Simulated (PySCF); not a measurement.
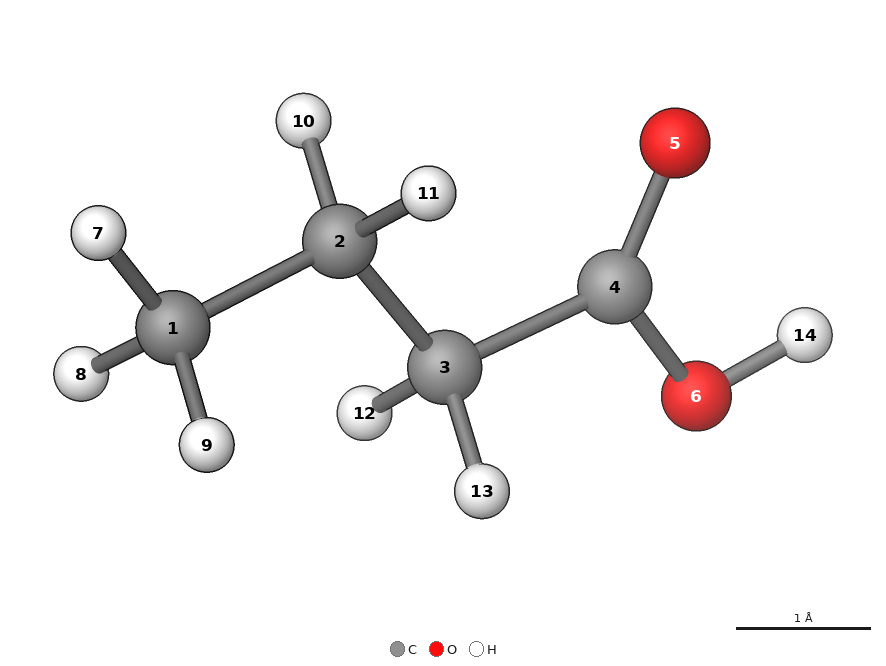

The atoms are numbered. The computed structure is the end point of a PBE0-D3(BJ)/def2-SVP optimisation. No frequency run is at hand to confirm it as a minimum.

What is the geometry at O6?

Answer. O6 has 2 neighbours (C4 at 1.34, H14 at 0.97 Å); the arrangement is bent.

How are the neighbours of atom 2 arranged?

Answer. C2 has 4 neighbours (C1 at 1.52, C3 at 1.52, H10 at 1.10, H11 at 1.10 Å); the arrangement is tetrahedral.

How are the neighbours of atom 4 arranged?

Answer. C4 has 3 neighbours (C3 at 1.50, O5 at 1.20, O6 at 1.34 Å); the arrangement is trigonal planar.

Describe the coordination of atom 3.

Answer. C3 has 4 neighbours (C2 at 1.52, C4 at 1.50, H12 at 1.10, H13 at 1.10 Å); the arrangement is tetrahedral.

What is the dihedral angle C2–C3–C4–O5?

Answer. 6° in size, that is syn (eclipsed).

Cost: the PBE0-D3(BJ)/def2-SVP geometry optimisation behind this (14 atoms in its input) took 22 s (wall time) on one thread of Intel Xeon 6975P-C, with a peak memory of 0.51 GiB. The host was shared with other jobs.
